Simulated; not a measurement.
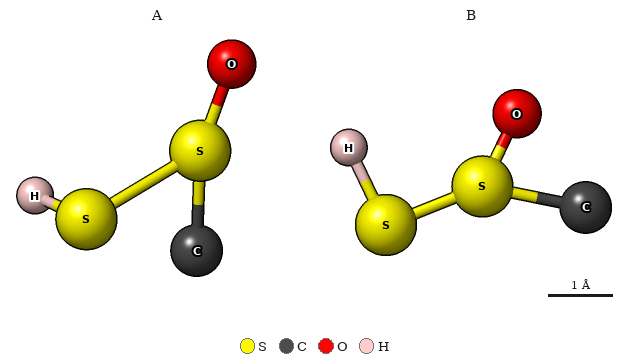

Two geometries of CHOS2 (charge +1), drawn at one scale. One is the start of a relaxation, the other its converged end. A ball-and-stick model, seen at a tilt.

Theory: RKS PBE-D4/def2-SVP. (force threshold 0.03 eV/Å; at most 250 steps)

Q: Which geometry has the lower energy?

A: Structure A is the relaxed one. It is one of the separated reactants of a reaction. Over 27 geometry steps the energy falls by 7.317 eV. The largest force component goes from 25 to 0.011 eV/Å. The forces were under the threshold at step 9, but the run went on from there. The C atom moves most after the best rigid fit: 1.40 Å. Largest moves by element: C 1.40 Å, O 0.98 Å, H 0.96 Å, S 0.76 Å. Some distances before and after: C–O 1.836 → 3.091 Å, C–S 3.187 → 2.151 Å, S–S 1.652 → 2.190 Å, O–S 1.277 → 1.473 Å. Among the angles between lasting bonds that change: C–S–O 75.7° → 160.0°, S–S–C 146.9° → 66.2°, S–S–O 137.4° → 133.8°. Groups turn about S–S by about 90°. The run took 31 s on 2 threads of Arm Neoverse V1, with other jobs on the host.
